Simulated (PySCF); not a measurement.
**r2SCAN/def2-QZVPP (max memory mb 1860) run of HNaS (SMILES [Na][SH])**

Aim: the vertical singlet–triplet gap of HNaS at r2SCAN/def2-QZVPP (max memory mb 1860), from 2 runs. Input form: a Python script.

Program for the calculation: PySCF 2.14.0.

## Step 1: The system as given

HNaS: 3 atoms, total charge 0, spin state singlet. SMILES: `[Na][SH]`. The coordinates come from a PBE0-D4/def2-TZVP relaxation.

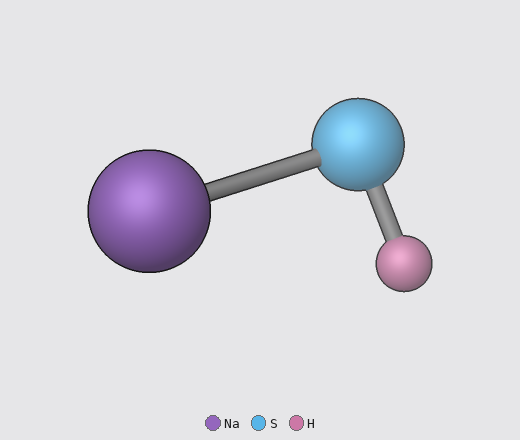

The structure, seen from a chosen angle (sodium purple, sulfur blue, hydrogen pink).

## Step 2: A single-point energy at r2SCAN/def2-QZVPP (max memory mb 1860)

File job.py:

```python
from pyscf import gto, dft

mol = gto.M(
    atom='''
Na     2.877675    -0.390606     1.516883
S     -1.035759     1.283691    -0.422165
H     -1.862703    -1.015539    -1.119663
''',
    max_memory=1860,
    unit='bohr',
    basis='def2-qzvpp',
    charge=0,
    verbose=4,
)

myscf = dft.RKS(mol, xc='r2scan')
myscf.conv_tol = 1e-10
myscf.grids.level = 4
myscf.kernel()
if not myscf.converged:
    myscf = myscf.newton().run(myscf.mo_coeff, myscf.mo_occ)

energy = myscf.e_tot
print(f'total energy: {energy:.8f} hartree')
```

Launch:

```bash
$ OMP_NUM_THREADS=1 python job.py
```

The log of the run:

```text
PySCF version 2.14.0

[INPUT] num. atoms = 3
[INPUT] num. electrons = 28
[INPUT] charge = 0
[INPUT] spin (= nelec alpha-beta = 2S) = 0
[INPUT] symmetry False subgroup None
[INPUT] Mole.unit = bohr
[INPUT] Symbol           X                Y                Z      unit          X                Y                Z       unit  Magmom
[INPUT]  1 Na     1.522800030434  -0.206699793649   0.802699915232 AA    2.877675000000  -0.390606000000   1.516883000000 Bohr   0.0
[INPUT]  2 S     -0.548100058805   0.679300023063  -0.223400097248 AA   -1.035759000000   1.283691000000  -0.422165000000 Bohr   0.0
[INPUT]  3 H     -0.985699978312  -0.537400095600  -0.592500143510 AA   -1.862703000000  -1.015539000000  -1.119663000000 Bohr   0.0

nuclear repulsion = 45.938957212427
number of shells = 52
number of NR pGTOs = 228
number of NR cGTOs = 158
basis = def2-qzvpp
ecp = {}

[... 58 lines left out ...]
converged SCF energy = -561.093438209175
total energy: -561.09343821 hartree
```

It took 28 s on 1 thread of Arm Neoverse V1, shared host; peak memory 1.2 GiB.

## Step 3: The triplet, same level

File mol.xyz:

```xyz
3

Na     1.522800    -0.206700     0.802700
S     -0.548100     0.679300    -0.223400
H     -0.985700    -0.537400    -0.592500
```

File input.py:

```python
from pyscf import gto, dft

mol = gto.M(
    atom='mol.xyz',
    basis='def2-qzvpp',
    spin=2,
    verbose=3,
    max_memory=1860,
    charge=0,
)

calc0 = dft.UKS(mol, xc='r2scan')
calc0.conv_tol = 1e-10
calc0.grids.level = 4
calc0.kernel()
if not calc0.converged:
    calc0 = calc0.newton().run(calc0.mo_coeff, calc0.mo_occ)

e_tot = calc0.e_tot
print('E = %.10f Eh' % e_tot)
```

Launch:

```bash
$ OMP_NUM_THREADS=1 python input.py
```

The log of the run:

```text
WARN: HOMO -0.0826534250260863 >= LUMO -0.295822361240699

WARN: HOMO -0.0926150436221271 >= LUMO -0.244043843893417

WARN: HOMO -0.0963534949143978 >= LUMO -0.242052084837496

WARN: HOMO -0.0951651043386896 >= LUMO -0.236058272809431

WARN: HOMO -0.0949351577775595 >= LUMO -0.234568657954605

WARN: HOMO -0.0949966917039374 >= LUMO -0.234187822204969

WARN: HOMO -0.0949795671003085 >= LUMO -0.2341471721471

WARN: HOMO -0.0949938724404 >= LUMO -0.234141852643714

WARN: HOMO -0.0949922581373371 >= LUMO -0.234146418204425

WARN: HOMO -0.094992790585927 >= LUMO -0.234140800033959

WARN: HOMO -0.0949928740646882 >= LUMO -0.234142912434179

WARN: HOMO -0.0949927892835291 >= LUMO -0.234142133675433

converged SCF energy = -560.97941734369  <S^2> = 2.0079604  2S+1 = 3.0053022
E = -560.9794173437 Eh
```

It took 54 s on 1 thread of Arm Neoverse V1, shared host; peak memory 1.2 GiB.

## Step 4: What came out

At r2SCAN/def2-QZVPP (max memory mb 1860):

```
                                        quantity          value
                           singlet: total energy  -561.09344 Eh
                          singlet: dipole moment         8.41 D
                            singlet: HOMO energy       -4.32 eV
                            singlet: LUMO energy       -1.55 eV
                          singlet: HOMO–LUMO gap        2.77 eV
                           triplet: total energy  -560.97942 Eh
                          triplet: dipole moment         2.65 D
     triplet: HOMO energy (highest over α and β)       -2.58 eV
                                   triplet: ⟨S²⟩          2.008
vertical energy of the triplet above the singlet       3.103 eV
```

At this shape the triplet lies 3.10 eV (72 kcal/mol) above the singlet. Mulliken charges (singlet) run from -0.65 on S2 to +0.60 on Na1; in a basis this large or diffuse they mean little.
